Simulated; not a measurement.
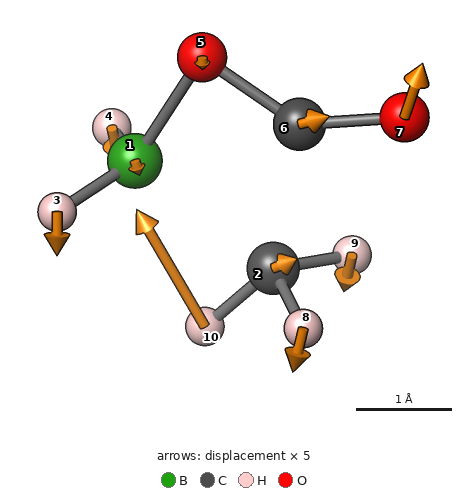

This is a constrained relaxation of C₂H₅BO₂. The starting structure is drawn; orange arrows show the displacements, 5 times their true length. The two geometries are superimposed by the best rigid fit.

A ball-and-stick model, seen at a tilt.

The reaction that was planned forms B1–O5, C2–C6 and breaks B1–C2 (atoms numbered from 1 in input order).

Theory: RKS PBE0-D4/def2-SVP. (held fixed: the distance between atoms 1 (B) and 5 (O), the distance between atoms 2 (C) and 6 (C), the distance between atoms 1 (B) and 2 (C), counting from 1; force threshold 0.04 eV/Å; at most 150 steps)

> Describe the change and its energy.

H10 moves most after the best rigid fit: 0.30 Å. By element the largest moves are H 0.30 Å, O 0.14 Å, C 0.07 Å, B 0.04 Å. Near-neighbour distances that change, for instance: B1–H10 2.000 → 1.667 Å, B1–H3 1.175 → 1.208 Å, O5–C6 1.244 → 1.273 Å, C2–H10 1.095 → 1.114 Å. Among the angles between lasting bonds that change: B1–O5–C6 88.4° → 91.9°, H8–C2–H9 109.6° → 111.9°. Over 5 geometry steps the energy falls by 16.0 kJ/mol. Largest force component left free by the constraints: 1 eV/Å at the start, 0.016 eV/Å at the end.

Cost: the PBE0-D4/def2-SVP run behind this (10 atoms in its input) needed 16 s of wall time on 4 threads of Intel Xeon at 2.5 GHz. The command was `dft run in.yaml --threads 4 --pin off --events-out ev --progress --plain --max-ram 9574MiB`. The host was shared, and the program was a development build.
